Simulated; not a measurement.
# TiO2 monolayer (2H): a soft mode frozen in, part 3 of 3

Wanted: the energy along a soft mode of TiO2 monolayer (2H) and the structure at the end.

DFT LDA, scalar-relativistic, plane waves, PAW.

So far. Step 4 (The mode frozen in, largest atomic shift 0.22 Å): The energy, extrapolated to zero smearing, is -35.26 meV/atom against the undistorted cell. Step 5 (Energy along the mode, all amplitudes (two of the runs …): The lowest of the steps tried is at 0.22 Å, 35.3 meV/atom below the parent; the bottom of the well need not coincide with a step.

### Step 7. Modes of the new phase

A relaxed structure may still be a saddle point, so its zone-centre modes are computed. The response to a homogeneous field gives the Born charges and the dielectric tensor, and its change with displacement the Raman tensors.

input.yaml reads:

```yaml
crystal:
  lattice:
    - [2.9343272752, -2.783e-07, 0.0]
    - [-1.4671638787, 2.541202349, 0.0]
    - [0.0, 0.0, 28.7]
  atoms:
    - { symbol: Ti, position: [0.2222206654, 0.4444420393, 0.3484316642] }
    - { symbol: O, position: [0.5555556126, 0.1111113257, 0.3815762626] }
    - { symbol: O, position: [0.8888903885, 0.7777799685, 0.3152882404] }
  periodic: [true, true, false]
kpoints:
  mp_grid: { grid: [12, 12, 1] }
hamiltonian:
  xc: lda
scf:
  occupations: { method: fixed }
output:
  eigenvalues: true
phonons:
  method: dfpt
  dielectric: true
  raman: true
```

Launch:

```sh
$ dft run input.yaml --threads 8 --pin off --max-ram 14336MiB --backend cpu --events-out ev --progress --plain --runs-dir out
```

Numbers of over 12 decimals in the logs are rounded to 6 here.

The program printed:

```text
Warning: the atoms were moved onto the symmetric positions of the space group found under crystal.symmetry.tolerance 1.0e-5 (fractional; no operation is sought that the atoms, as they stand in a round, miss by more than twice it, and no atom is moved by as much as it), and the run uses the moved positions. Before a round's move an operation carried an atom to 2.57e-5 Å from where it should land, the largest such dist [...]
[...]
Crystal: 3 atoms, lattice volume = 214.008 Å³
Basis set: ecut = 420 eV, 4127 PW (Γ), exchange–correlation on 48×48×384 points (8 copies of the dense FFT grid, shifted against one another)
Bands: 16, of which v1, the nominal top of the filled ones, is band 12 counted from 1 (11 counted from 0)
Symmetry: 12 space group operations
k-points: 43 of 144 (irreducible under 2 space group operations, time reversal used)
[...]
SCF iter   1: F=—  HF=-3564.687793 eV  |F-HF|=—  |Δ(HF+E_count)|=         —  Δρ=8.60e-3  dr2=1.53e-1  ethr=1.77e-3  ⟨swp⟩=6.7  Hψ=4470  notcnv=0  defer=72
[...]
SCF iter  10: F=-3564.657731 eV  HF=-3564.657731 eV  |F-HF|=2.68e-11  |Δ(HF+E_count)|=  8.73e-11  Δρ=5.98e-8  dr2=1.20e-11  ethr=1.00e-12  ⟨swp⟩=19.8  Hψ=6416  notcnv=0
SCF 1 converged in 10 iterations: F = -3564.657731 eV  dr2 = 1.20e-11
[...]
Bands: 13, of which v1, the nominal top of the filled ones, is band 12 counted from 1 (11 counted from 0)
k-points: 171 of 648 (irreducible under 2 space group operations, time reversal used)
[...]
Eigensolver: Dense (171 Hₖ)
SCF iter   1: F=—  HF=-3564.661693 eV  |F-HF|=—  |Δ(HF+E_count)|=         —  Δρ=2.34e-4  dr2=2.48e-5  ethr=1.00e-1
[...]
SCF iter   6: F=-3564.661683 eV  HF=-3564.661683 eV  |F-HF|=8.09e-11  |Δ(HF+E_count)|=  5.81e-10  Δρ=3.25e-7  dr2=9.45e-11  ethr=1.41e-11
SCF 1 converged in 6 iterations: F = -3564.661683 eV  dr2 = 9.45e-11
[...]
SCF converged after 10 iterations
Free energy (F): -3564.657731 eV
[...]
Internal energy: -3564.657731 eV  (E = F + TS)
E sigma→0 (E₀):  -3564.657731 eV
Fermi energy:    -8.647177 eV
[...]
--- Band table (eV; the first three rows and the last of 43) ---
  k-point 0: bands = [... 8 lower, -12.4650, -9.3893, -8.7799, -8.7799, -5.8247, -5.8247, -3.9409, -1.2677]
  k-point 1: bands = [... 8 lower, -12.3854, -9.2791, -9.1044, -8.9506, -5.7148, -5.6379, -3.9702, -1.5508]
  k-point 2: bands = [... 8 lower, -12.1030, -10.0362, -9.3170, -8.8595, -5.5317, -5.2395, -4.0682, -2.0299]
  k-point 42: bands = [... 8 lower, -11.2106, -10.4866, -10.3688, -9.1736, -5.2867, -4.6064, -4.5067, -1.9375]
[...]
ASR residual: 8.004e-5 → 0.000e0 eV/Å²; symmetrization residual: 7.555e-6 eV/Å²
[...]
ASR residual per site (eV/Å²): 8.00e-5 5.03e-5 4.83e-5
  Γ frequencies (cm⁻¹): 0.00 0.00 0.00 200.39 200.39 514.59 514.59 603.78 647.02
  ε∞ (high-frequency dielectric tensor):
        1.974583    -0.000000     0.000000
       -0.000000     1.974583     0.000000
        0.000000     0.000000     1.104355
[...]
2.225823    -0.000000     0.000000
       -0.000000     2.225823     0.000000
        0.000000     0.000000     0.238333
[...]
Born effective charges Z* (e; rows j = field, columns β = displacement):
    site 0:
         6.99297   -0.00000    0.00000
        -0.00000    6.99297    0.00000
         0.00000    0.00000    0.69224
    site 1:
        -3.49649    0.00000   -0.00000
         0.00000   -3.49649   -0.00000
        -0.00000   -0.00000   -0.34612
    site 2:
        -3.49649    0.00000   -0.00000
         0.00000   -3.49649   -0.00000
        -0.00000   -0.00000   -0.34612
  Z* charge neutrality: 9.819e-4 e pre-enforcement
[...]
optical modes at Γ without the LO–TO term, one row a degenerate level:
      ω (cm⁻¹)  modes    IR ((D/Å)²/amu)  static Raman (Å⁴/amu)  depolarisation
        200.39      2           117.6558                 0.0000               —
        514.59      2             0.0000               187.4102           0.750
        603.78      1             0.0000                74.9330           0.097
        647.02      1             0.5765                 0.0000               —
```

Run time: 2.9 min. Hardware: 8 threads of Intel Xeon 6975P-C (Granite Rapids), shared host; peak memory 2.8 GiB; 14 min of CPU time.

Numbers from this step:

| Item | Value |
| --- | --- |
| gap on the k-mesh | 2.823 eV |
| sum-rule residual before enforcement | 8.00e-5 eV/Å² |
| miss of the charge sum rule | 9.82e-4 e |
| estimated error of the dielectric tensor | 0.004641 |
| estimated error of the Born charges | 0.02605 e |
| point group | -3m |
| highest optical mode at the zone centre (no LO-TO term) | 647.0 cm⁻¹ |
| lowest optical zone-centre mode | 200.4 cm⁻¹ |
| largest Born charge (third of the trace) | 4.893 e |

Without the LO-TO term. Patterns of degenerate modes are one choice out of their space. Modes at Γ, with each element's share of the kinetic energy:

| mode | frequency (cm⁻¹) | symmetry | Ti % | O % |
| --- | --- | --- | --- | --- |
| 1 | 0.0 | acoustic | 60 | 40 |
| 2 | 0.0 | acoustic | 60 | 40 |
| 3 | 0.0 | acoustic | 60 | 40 |
| 4 | 200.4 | Eu | 40 | 60 |
| 5 | 200.4 | Eu | 40 | 60 |
| 6 | 514.6 | Eg | 0 | 100 |
| 7 | 514.6 | Eg | 0 | 100 |
| 8 | 603.8 | A1g | 0 | 100 |
| 9 | 647.0 | A2u | 40 | 60 |

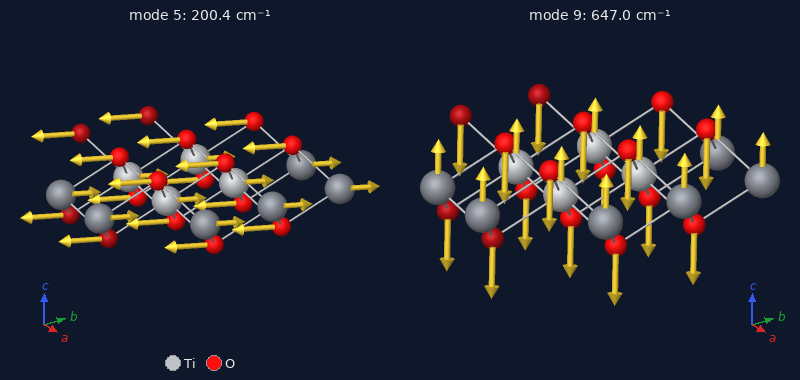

Displacement patterns of modes 5 and 9 at Γ; arrows are exaggerated. 2×2×1 cells are drawn. Some periodic images of atoms are drawn too.

High-frequency dielectric tensor, averaged over the cell of height 28.7 Å or as lengthened by the program, vacuum included. Tensor:

|  | x | y | z |
| --- | --- | --- | --- |
| x | 1.975 | 0 | 0 |
| y | 0 | 1.975 | 0 |
| z | 0 | 0 | 1.104 |

Born charge (rows field, columns displacement) (e), principal values of the symmetric part by kind of site:

| atom | atoms with these values | low | middle | high | mean |
| --- | --- | --- | --- | --- | --- |
| Ti1 | 1 | 0.69 | 6.99 | 6.99 | 4.89 |
| O2 | 2 | -3.50 | -3.50 | -0.35 | -2.45 |

In full for Ti1:

```
6.99 0.00 0.00
0.00 6.99 0.00
0.00 0.00 0.69
```

Transverse modes. Infrared lines, with heights relative to the strongest:

| position (cm⁻¹) | label | relative intensity |
| --- | --- | --- |
| 200 | Eu | 100 |
| 515 | Eg | 0.0 |
| 604 | A1g | 0.0 |
| 647 | A2u | 0.5 |

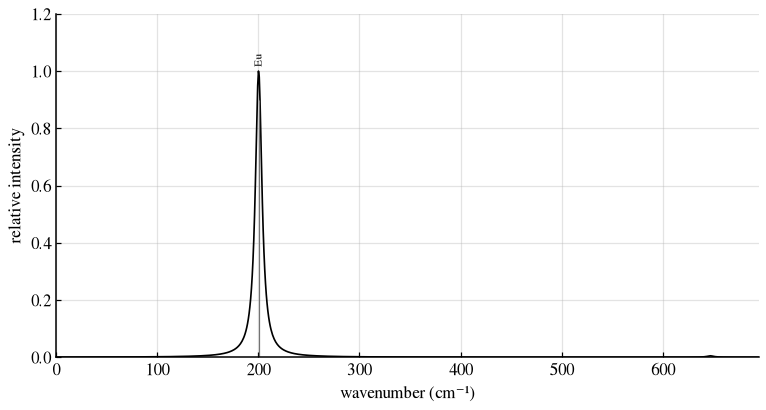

The infrared spectrum, broadened with Lorentzians of width 8 cm⁻¹; bars mark the lines.

Activity x (w_L - w)^4 (n + 1)/w, 532 nm, 300 K. Raman lines, with heights relative to the strongest:

| position (cm⁻¹) | label | relative intensity |
| --- | --- | --- |
| 200 | Eu | 0.0 |
| 515 | Eg | 100 |
| 604 | A1g | 32 |
| 647 | A2u | 0.0 |

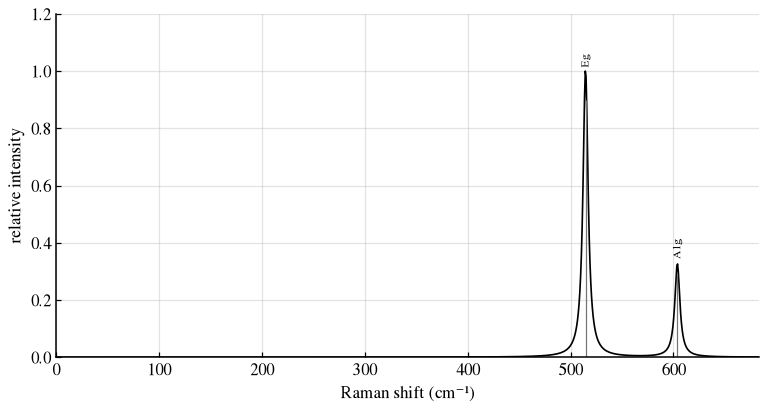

The Raman spectrum, broadened with Lorentzians of width 6 cm⁻¹; bars mark the lines.

Before it was imposed, the acoustic sum rule was missed by 8.0e-5 eV/Å² and the charge sum rule by 9.8e-4 e. Small misses are needed for a sound result but don't prove that mesh and cutoff are converged. The lowest optical mode is real, 200 cm⁻¹.

### Step 8. Summary of results

```json
{
  "unstable mode of the parent": "q = (0, 0, 0), 307i cm⁻¹",
  "depth at the lowest point sampled": "35.3 meV/atom",
  "largest atomic shift at that point": "0.22 Å",
  "space group reached (within 0.01 Å)": "P-3m1",
  "energy gained over the parent (first relaxation, on the mesh of the frozen mode)": "465 meV/atom",
  "area per atom, phase reached": "2.49 Å²",
  "gap on the k-mesh, phase reached": "2.82 eV",
  "lowest optical zone-centre mode, phase reached": "200 cm⁻¹",
  "highest optical mode at the zone centre (no LO-TO term), phase reached": "647 cm⁻¹"
}
```

Along this mode the structure falls into P-3m1, 465 meV/atom below the parent. At the parent's cell the well is 35.26 meV/atom deep on the steps tried, with its lowest point at a shift of 0.22 Å. Relaxing atoms and cell changes the gain by +429.41 meV/atom against the lowest step (energies at zero smearing). Most of the total comes from this relaxation. The new phase has no imaginary mode at the zone centre of its cell; other wavevectors were not checked. Of the 4 patterns followed to their end from this parent, this one reaches the lowest energy. Each path keeps the symmetry of its pattern, so a lower phase may lie along a pattern not tried. In a sheet or slab the interpolated bending branch near Γ is rough, since the rotational sum rule isn't imposed. Dielectric tensors refer to the cell with its vacuum. The starting cell was built on a prototype and not taken from a measurement.

[Logs are printed without paths, hosts, clocks, repeated set-up lines and the standing remarks that a program may print on its own settings, such as how far it seeks lower states.]

[Hosts, paths, dates, database ids (printed as entryN), source tags and the programs' standing remarks are cut or masked in the printed files.]
